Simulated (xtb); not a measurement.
## Single-point calculation, with input and output: C2H2F2Zn (charge −1)

- system: C2H2F2Zn, charge −1, multiplicity 2
- method: GFN2-xTB, ddCOSMO solvent hexane (xtb 6.7.1)

The geometry is that of the parent species in another charge or spin state.

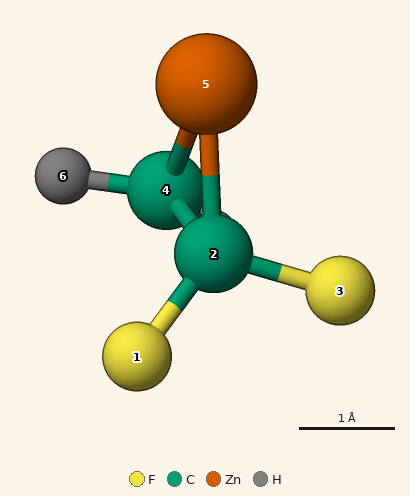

**Figure 1.** The structure as given in the input (ball-and-stick view, seen at a tilt; atoms are numbered from 1 in the order of the input). Sticks mark near contacts. Bond lengths as drawn: C–C 1.53 Å, C–F 1.39 Å, C–H 1.11 to 1.12 Å and C–Zn 1.80 to 1.93 Å.

## Input
```python
from pathlib import Path
import subprocess as sp
from rdkit import Chem
from rdkit.Chem import AllChem

smiles = "F[C]1(F)[CH2][Zn]1"
mol = Chem.AddHs(Chem.MolFromSmiles(smiles))
params = AllChem.ETKDGv3()
params.randomSeed = 139
AllChem.EmbedMolecule(mol, params)
Path("conf.xyz").write_text(Chem.MolToXYZBlock(mol))

cmd = ["xtb", "conf.xyz", "-c", "-1", "--uhf", "1", "--cosmo", "hexane", "--molden"]
with open("xtb.out", "w") as log:
    sp.run(cmd, stdout=log, stderr=sp.DEVNULL)
print(open("xtb.out").read())
```

## File conf.xyz
```
7

F      1.085599   -0.790534    1.151113
C      0.686663    0.146346    0.201253
F      1.529404    0.117243   -0.909747
C     -0.768378   -0.075866   -0.204718
Zn    -0.197380    1.713405    0.231236
H     -1.513234   -0.306553    0.578748
H     -0.822675   -0.804041   -1.047885
```

Hardware: 1 thread of Intel Xeon (Sapphire Rapids), 360 GiB of memory available, shared host.

Launch command:
```bash
python run_xtb.py
```

## Log
```
* xtb version 6.7.1
   ID    Z sym.   atoms
    1    9 F      1, 3
    2    6 C      2, 4
    3   30 Zn     5
    4    1 H      6, 7

           -------------------------------------------------
          |                Calculation Setup                |
           -------------------------------------------------

          program call               : xtb conf.xyz -c -1 --uhf 1 --cosmo hexane --molden
          coordinate file            : conf.xyz
          omp threads                :                     1

           -------------------------------------------------
          |                 G F N 2 - x T B                 |
           -------------------------------------------------

      * Hamiltonian:
        H0-scaling (s, p, d)           1.850000    2.230000    2.230000
        zeta-weighting                 0.500000
      * Dispersion:
        s8                             2.700000
        a1                             0.520000
        a2                             5.000000
        s9                             5.000000
      * Repulsion:
        kExp                           1.500000    1.000000
        rExp                           1.000000
      * Coulomb:
        alpha                          2.000000
        third order                    shell-resolved
        anisotropic                    true
        a3                             3.000000
        a5                             4.000000
        cn-shift                       1.200000
        cn-exp                         4.000000
        max-rad                        5.000000

      * Solvation model:               COSMO
        Solvent                        hexane
        Parameter file                 internal GFN2-xTB/ALPB+COSMO
        Dielectric constant                1.8800E+00
        Reference state                gsolv [1 M gas/solution]
        Free energy shift                  0.0000E+00 Eh       0.0000E+00 kcal/mol
        Temperature                        2.9815E+02 K
        Density                            6.6000E-01 kg/L
        Solvent mass                       8.6180E+01 g/mol
        vdW Radii scaling                  1.0000E+00
        Surface tension                    1.0000E-05 Eh       1.5569E+01 dyn/cm
        Grid points                               230 per atom

          ...................................................
          :                      SETUP                      :
          :.................................................:
          :  # basis functions                  22          :
          :  # atomic orbitals                  22          :
          :  # shells                           12          :
          :  # electrons                        27          :
          :  max. iterations                   250          :
          :  Hamiltonian                  GFN2-xTB          :
          :  restarted?                      false          :
          :  GBSA solvation                   true          :
          :  PC potential                    false          :
          :  electronic temp.          300.0000000     K    :
          :  accuracy                    1.0000000          :
          :  -> integral cutoff          0.2500000E+02      :
          :  -> integral neglect         0.1000000E-07      :
          :  -> SCF convergence          0.1000000E-05 Eh   :
          :  -> wf. convergence          0.1000000E-03 e    :
          :  Broyden damping             0.4000000          :
          :  net charge                         -1          :
          :  unpaired electrons                  1          :
          ...................................................

 iter      E             dE          RMSdq      gap      omega  full diag
   1    -15.3238598 -0.153239E+02  0.987E+00    4.26       0.0  T
   2    -15.3832412 -0.593814E-01  0.520E+00    5.99       1.0  T
   3    -15.4875178 -0.104277E+00  0.337E+00    5.75       1.0  T
   4    -15.4957880 -0.827022E-02  0.855E-01    6.11       1.0  T
   5    -15.4949402  0.847806E-03  0.336E-01    6.17       1.0  T
   6    -15.4951558 -0.215617E-03  0.136E-01    6.16       1.0  T
   7    -15.4953989 -0.243027E-03  0.395E-02    6.16       1.0  T
   8    -15.4953812  0.176735E-04  0.154E-02    6.16       2.5  T
   9    -15.4954311 -0.499507E-04  0.678E-03    6.16       5.6  T
  10    -15.4954148  0.162971E-04  0.133E-03    6.16      28.5  T
  11    -15.4954147  0.146165E-06  0.750E-04    6.16      50.4  T
  12    -15.4954138  0.902631E-06  0.997E-05    6.16     379.3  T

   *** convergence criteria satisfied after 12 iterations ***

         #    Occupation            Energy/Eh            Energy/eV
      -------------------------------------------------------------
         1        2.0000           -0.6822253             -18.5643
       ...           ...                  ...                  ...
         8        2.0000           -0.3656182              -9.9490
         9        2.0000           -0.3603342              -9.8052
        10        2.0000           -0.3391344              -9.2283
        11        2.0000           -0.3266303              -8.8881
        12        2.0000           -0.2539353              -6.9099
        13        2.0000           -0.1762594              -4.7963
        14        1.0000           -0.1436244              -3.9082 (HOMO)
        15                          0.0826257               2.2484 (LUMO)
        16                          0.1470965               4.0027
        17                          0.1791408               4.8747
        18                          0.2111623               5.7460
        19                          0.2765527               7.5254
       ...                                ...                  ...
        22                          0.7259976              19.7554
      -------------------------------------------------------------
                  HL-Gap            0.2262501 Eh            6.1566 eV
             Fermi-level           -0.0952206 Eh           -2.5911 eV

 SCC (total)                   0 d,  0 h,  0 min,  0.061 sec
 SCC setup                      ...        0 min,  0.000 sec (  0.595%)
 Dispersion                     ...        0 min,  0.000 sec (  0.045%)
 classical contributions        ...        0 min,  0.000 sec (  0.023%)
 integral evaluation            ...        0 min,  0.000 sec (  0.744%)
 iterations                     ...        0 min,  0.051 sec ( 84.117%)
 molecular gradient             ...        0 min,  0.006 sec (  9.107%)
 printout                       ...        0 min,  0.003 sec (  5.342%)

         :::::::::::::::::::::::::::::::::::::::::::::::::::::
         ::                     SUMMARY                     ::
         :::::::::::::::::::::::::::::::::::::::::::::::::::::
         :: total energy             -15.419084296253 Eh    ::
         :: total w/o Gsasa/hb       -15.407715237833 Eh    ::
         :: gradient norm              0.138263097438 Eh/a0 ::
         :: HOMO-LUMO gap              6.156577710896 eV    ::
         ::.................................................::
         :: SCC energy               -15.495413374915 Eh    ::
         :: -> isotropic ES            0.172539459653 Eh    ::
         :: -> anisotropic ES         -0.012988678653 Eh    ::
         :: -> anisotropic XC         -0.005056753193 Eh    ::
         :: -> dispersion             -0.004213886007 Eh    ::
         :: -> Gsolv                  -0.061441442502 Eh    ::
         ::    -> Gelec               -0.050072384082 Eh    ::
         ::    -> Gsasa               -0.011369058420 Eh    ::
         ::    -> Ghb                  0.000000000000 Eh    ::
         ::    -> Gshift               0.000000000000 Eh    ::
         :: repulsion energy           0.076329078662 Eh    ::
         :: add. restraining           0.000000000000 Eh    ::
         :: total charge              -1.000000000000 e     ::
         :::::::::::::::::::::::::::::::::::::::::::::::::::::

           -------------------------------------------------
          |                Property Printout                |
           -------------------------------------------------

    * Orbital Energies and Occupations

         #    Occupation            Energy/Eh            Energy/eV
      -------------------------------------------------------------
         1        2.0000           -0.6822253             -18.5643
         2        2.0000           -0.6732144             -18.3191
         3        2.0000           -0.4621810             -12.5766
         4        2.0000           -0.4311945             -11.7334
         5        2.0000           -0.4151725             -11.2974
         6        2.0000           -0.3977863             -10.8243
         7        2.0000           -0.3841509             -10.4533
         8        2.0000           -0.3656182              -9.9490
         9        2.0000           -0.3603342              -9.8052
        10        2.0000           -0.3391344              -9.2283
        11        2.0000           -0.3266303              -8.8881
        12        2.0000           -0.2539353              -6.9099
        13        2.0000           -0.1762594              -4.7963
        14        1.0000           -0.1436244              -3.9082 (HOMO)
        15                          0.0826257               2.2484 (LUMO)
        16                          0.1470965               4.0027
        17                          0.1791408               4.8747
        18                          0.2111623               5.7460
        19                          0.2765527               7.5254
        20                          0.3364409               9.1550
        21                          0.3872815              10.5385
        22                          0.7259976              19.7554
      -------------------------------------------------------------
                  HL-Gap            0.2262501 Eh            6.1566 eV
             Fermi-level           -0.0952206 Eh           -2.5911 eV

     #   Z          covCN         q      C6AA      α(0)
     1   9 F        0.784    -0.368    13.119     4.278
     2   6 C        3.391     0.110    22.207     7.308
     3   9 F        0.836    -0.339    12.773     4.222
     4   6 C        3.664    -0.234    25.497     7.243
     5  30 Zn       1.752     0.051   124.934    21.834
     6   1 H        0.923    -0.094     5.356     3.619
     7   1 H        0.921    -0.126     6.585     4.013

 Mol. C6AA /au·bohr⁶  :       1058.842610
 Mol. C8AA /au·bohr⁸  :      38093.348127
 Mol. α(0) /au        :         52.518003

Wiberg/Mayer (AO) data.
largest (>0.10) Wiberg bond orders for each atom

 ---------------------------------------------------------------------------
     #   Z sym  total        # sym  WBO       # sym  WBO       # sym  WBO
 ---------------------------------------------------------------------------
     1   9 F    0.941 --     2 C    0.830
     2   6 C    3.311 --     4 C    1.082     3 F    0.847     1 F    0.830
                             5 Zn   0.538
     3   9 F    0.981 --     2 C    0.847
     4   6 C    3.629 --     2 C    1.082     7 H    0.970     6 H    0.952
                             5 Zn   0.564
     5  30 Zn   1.246 --     4 C    0.564     2 C    0.538
     6   1 H    0.991 --     4 C    0.952
     7   1 H    0.984 --     4 C    0.970
 ---------------------------------------------------------------------------

Topologies differ in total number of bonds
Writing topology from bond orders to xtbtopo.mol

MOs/occ written to file <molden.input>

molecular dipole:
                 x           y           z       tot (Debye)
 q only:       -0.806       0.949       0.085
   full:       -0.657      -0.445       0.010       2.017
molecular quadrupole (traceless):
                xx          xy          yy          xz          yz          zz
 q only:       -3.762       0.577       3.932      -0.203       1.610      -0.170
  q+dip:       -0.496       2.375      -1.597      -0.689       1.838       2.092
   full:       -0.967       2.517      -2.018      -1.510       1.205       2.985

           -------------------------------------------------
          | TOTAL ENERGY              -15.419084296253 Eh   |
          | GRADIENT NORM               0.138263097438 Eh/α |
          | HOMO-LUMO GAP               6.156577710896 eV   |
           -------------------------------------------------

------------------------------------------------------------------------
------------------------------------------------------------------------
 total:
 *  cpu-time:     0 d,  0 h,  0 min,  0.071 sec
 * ratio c/w:     1.000 speedup
 SCF:
 *  cpu-time:     0 d,  0 h,  0 min,  0.061 sec
 * ratio c/w:     1.000 speedup
```

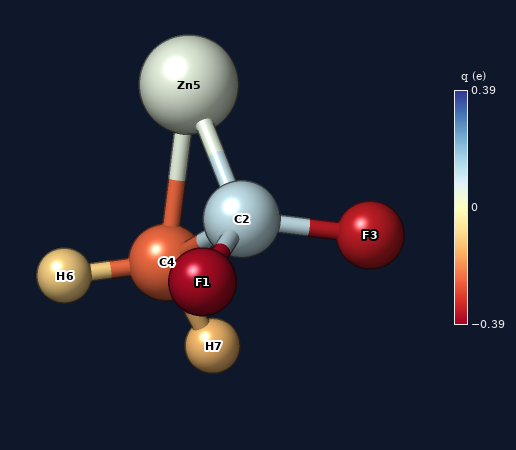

**Figure 2.** Mulliken charges, as the colour of each atom (ball-and-stick view, seen at a tilt; atoms are numbered from 1 in the order of the input). By element: F −0.37 to −0.34, C −0.23 to +0.11, Zn +0.05 and H −0.13 to −0.09 e.

## Results in brief

```json
{"quantity": "outcome", "value": "converged"}
{"quantity": "electrons treated", "value": "27"}
{"quantity": "total energy", "value": "−15.419084 hartree"}
{"quantity": "dispersion energy", "value": "−0.004214 hartree"}
{"quantity": "solvation energy", "value": "−0.061441 hartree"}
{"quantity": "basis functions", "value": "22"}
{"quantity": "peak memory", "value": "0.08 GiB"}
```
